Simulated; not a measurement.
# Energy and gradient calculation of C$_{5}$H$_{10}$O

- system: C$_{5}$H$_{10}$O, SMILES C=COCCC
- method: CCSDT(Q)/B/MINI, RHF, sfX2C

The geometry comes from this level: PBE0-D4/def2-TZVP.

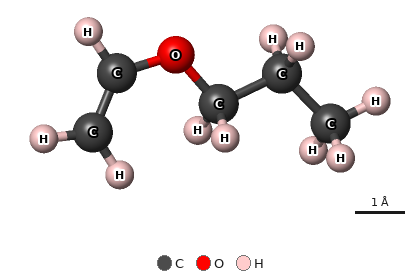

Fig. 1: The input geometry (ball-and-stick view, seen at a tilt). Bond lengths as drawn: C–C 1.33 to 1.52 Å, C–H 1.08 to 1.10 Å and C–O 1.34 to 1.41 Å.

## Input
```yaml
crystal:
  periodic: [false, false, false]
  atoms:
    - symbol: C
      position_ang: [2.607440, 0.443220, -0.932720]
    - symbol: C
      position_ang: [2.233530, 0.641250, 0.328410]
    - symbol: O
      position_ang: [1.018740, 0.460030, 0.871920]
    - symbol: C
      position_ang: [-0.003670, 0.001560, 0.010690]
    - symbol: C
      position_ang: [-1.278310, -0.136300, 0.806350]
    - symbol: C
      position_ang: [-2.428070, -0.627230, -0.055950]
    - symbol: H
      position_ang: [1.938260, 0.094290, -1.706890]
    - symbol: H
      position_ang: [3.634690, 0.639780, -1.205610]
    - symbol: H
      position_ang: [2.931980, 0.992480, 1.080840]
    - symbol: H
      position_ang: [-0.133890, 0.713720, -0.815590]
    - symbol: H
      position_ang: [0.290130, -0.962410, -0.426710]
    - symbol: H
      position_ang: [-1.102350, -0.827210, 1.636120]
    - symbol: H
      position_ang: [-1.522360, 0.833060, 1.250910]
    - symbol: H
      position_ang: [-3.344470, -0.723380, 0.528850]
    - symbol: H
      position_ang: [-2.209670, -1.606100, -0.491640]
    - symbol: H
      position_ang: [-2.631980, 0.063270, -0.878960]
basis:
  gaussian:
    orbitals: MINI.json
    fitting: {mean_field: cc-pVTZ-jkfit, correlation: cc-pVTZ-rifit}
    nuclear_model: gaussian
hamiltonian: {pseudopotentials: {relativity: scalar}}
correlation: {method: ccsdt_q_b, electrons: outside_noble_gas}
accuracy: high
output: {forces: true, orbitals: {seedname: orbitals}}
```

Hardware: 4 threads of Arm Neoverse V1, 24 GiB of memory available, shared host.

Launched with:
```bash
dft run input.yaml --threads 4 --pin off --max-ram 12180MiB --events-out events.jsonl --progress --plain --runs-dir runs
```

## What the program printed
```
Functional definition: HF
  name "HF"
  exchange = exact_x
  correlation = 0
774 factors; integrals over basis functions are off by at most 2.6e-4 eV
786 factors; integrals over basis functions are off by at most 5.3e-4 eV
mean field evaluation 1: about -7288.5964 eV, gradient 1.9e1 eV
mean field evaluation 2: about -7289.8448 eV, gradient 5.9e0 eV
mean field evaluation 4: about -7289.9622 eV, gradient 2.9e-1 eV
mean field evaluation 8: about -7288.5977 eV, gradient 1.9e1 eV
mean field -7289.96287046 eV, -267.9011941751 hartree, gradient 1.1e-8 eV, S^2 0.000000; 0 other end points of the search recorded, 0 dependent functions left out
6 core orbitals not correlated: weight in the atoms' cores, before any rotation towards them, 1.000 or more for the frozen orbitals, at most 0.000 for the correlated occupied ones
reference -7289.96287046 eV, -267.9011941751 hartree; 18, 18 occupied and 16, 16 virtual orbitals, 786 factors
second order -7.75096548 eV of doubles, -0.00000000 eV of singles
cycle   1  -9.05350669 eV  change    -1.3e0 eV  update   1.0e-1
cycle   2  -9.65338329 eV  change   -6.0e-1 eV  update   4.5e-2
cycle   3  -9.89745424 eV  change   -2.4e-1 eV  update   2.5e-2
cycle   4  -9.91423281 eV  change   -1.7e-2 eV  update   5.8e-3
cycle   5  -9.91489026 eV  change   -6.6e-4 eV  update   2.5e-3
cycle   6  -9.91399274 eV  change    9.0e-4 eV  update   8.7e-4
cycle   7  -9.91351691 eV  change    4.8e-4 eV  update   3.5e-4
cycle   8  -9.91343411 eV  change    8.3e-5 eV  update   1.3e-4
cycle   9  -9.91346303 eV  change   -2.9e-5 eV  update   5.0e-5
cycle  10  -9.91346211 eV  change    9.2e-7 eV  update   1.8e-5
cycle  11  -9.91345641 eV  change    5.7e-6 eV  update   6.6e-6
cycle  12  -9.91345205 eV  change    4.4e-6 eV  update   2.8e-6
cycle  13  -9.91345259 eV  change   -5.4e-7 eV  update   1.1e-6
cycle  14  -9.91345296 eV  change   -3.7e-7 eV  update   4.2e-7
cycle  15  -9.91345327 eV  change   -3.1e-7 eV  update   2.0e-7
cycle  16  -9.91345340 eV  change   -1.3e-7 eV  update   7.1e-8
cycle  17  -9.91345338 eV  change    1.6e-8 eV  update   3.6e-8
cycle  18  -9.91345338 eV  change   -2.0e-9 eV  update   2.0e-8
cycle  19  -9.91345338 eV  change   9.8e-10 eV  update   7.7e-9
cycle  20  -9.91345338 eV  change  -3.4e-11 eV  update   4.1e-9
perturbative correction -0.01217868 eV, -0.0004475583 hartree
the calculation of the forces begins
Total energy: -7299.88850253 eV, -268.2659544257 hartree
Relativity: scalar
Atom 0 at     2.607440     0.443220    -0.932720 Å, force     0.332127    -0.376140    -1.983445 eV/Å
Atom 1 at     2.233530     0.641250     0.328410 Å, force    -0.109384     0.055272     0.357342 eV/Å
Atom 2 at     1.018740     0.460030     0.871920 Å, force    -2.537960     0.716078     5.853669 eV/Å
Atom 3 at    -0.003670     0.001560     0.010690 Å, force    -0.149291     0.106739     0.623566 eV/Å
Atom 4 at    -1.278310    -0.136300     0.806350 Å, force    -0.457206    -0.439617    -1.397776 eV/Å
Atom 5 at    -2.428070    -0.627230    -0.055950 Å, force     1.346812     0.523326     0.786776 eV/Å
Atom 6 at     1.938260     0.094290    -1.706890 Å, force    -2.905812    -1.482667    -3.221875 eV/Å
Atom 7 at     3.634690     0.639780    -1.205610 Å, force     4.444375     0.852582    -1.171177 eV/Å
Atom 8 at     2.931980     0.992480     1.080840 Å, force     3.520443     1.666574     3.344636 eV/Å
Atom 9 at    -0.133890     0.713720    -0.815590 Å, force    -0.715597     2.691457    -3.542261 eV/Å
Atom 10 at     0.290130    -0.962410    -0.426710 Å, force     0.956570    -3.918236    -2.008615 eV/Å
Atom 11 at    -1.102350    -0.827210     1.636120 Å, force     0.678399    -2.629549     3.180223 eV/Å
Atom 12 at    -1.522360     0.833060     1.250910 Å, force    -0.923412     3.702102     1.710978 eV/Å
Atom 13 at    -3.344470    -0.723380     0.528850 Å, force    -3.602996    -0.374866     2.312789 eV/Å
Atom 14 at    -2.209670    -1.606100    -0.491640 Å, force     0.876775    -3.769343    -1.674707 eV/Å
Atom 15 at    -2.631980     0.063270    -0.878960 Å, force    -0.753841     2.676289    -3.170124 eV/Å
Dipole moment:    -0.169466    -0.062915    -0.086363 e Å
```

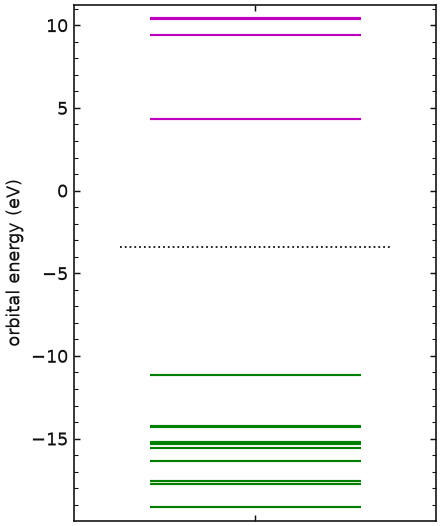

Fig. 2: Orbital energies near the frontier (SCF reference); the dotted line parts filled from empty levels, and levels within 0.02 eV of each other stand side by side. Highest filled −11.15 eV, lowest empty 4.31 eV, 15.46 eV apart.

## Summary

| quantity | value |
| --- | --- |
| outcome | converged |
| total energy | −268.265954 hartree |
| SCF energy | −267.901194 hartree |
| MP2 energy | −268.186037 hartree |
| correlation energy | −0.364760 hartree |
| basis functions | 40 |
| largest force | 6.420 eV/Å |
| T1 diagnostic | 0.008 |
| SCF solution under orbital rotations | stable |
| HOMO of the SCF reference | −11.15 eV |
| LUMO of the SCF reference | 4.31 eV |
| wall time | 5.3 min (CPU time 20 min) |
| peak memory | 3.8 GiB |
